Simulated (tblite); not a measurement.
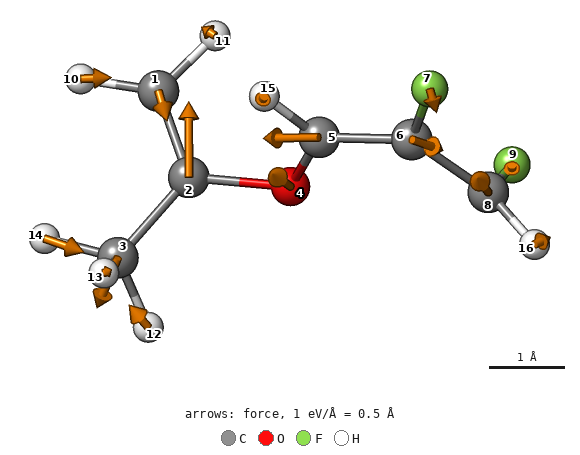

Starting geometry of C6H7F2O (multiplicity 2) with the computed forces as orange arrows. Style: ball-and-stick. Shown at a tilt.

Computed with GFN2-xTB geometry optimisation, gas phase in tblite. 

**Is this structure relaxed? If not, where do the atoms go?**

It isn't relaxed: the largest force vector, on C2, is 2.09 eV/Å. The final displacements have little in common with the starting forces (cosine between the two patterns 0.13). The energy falls by 1.233 eV in 123 geometry steps. The atom that moves furthest after the best rigid fit is F9 (2.07 Å). Largest moves by element: F 2.07 Å, H 1.03 Å, C 0.57 Å, O 0.49 Å. Among the contacts that change: C6–C8 1.449 → 1.368 Å, C5–C6 1.330 → 1.388 Å, O4–C5 1.396 → 1.339 Å, C2–O4 1.413 → 1.364 Å. Bond angles that change, for instance: C3–C2–O4 121.8° → 110.1°, C5–C6–C8 120.5° → 130.2°, C1–C2–O4 117.4° → 125.7°. Groups turn about C2–O4 by about 65°, C6–C8 by about 55°.

Time and hardware: the GFN2-xTB geometry optimisation behind this (16 atoms in its input) took 0.78 s of wall time on one thread of Arm Neoverse V1, with a peak memory of 0.18 GiB. The host was shared with other jobs, which can slow a run.
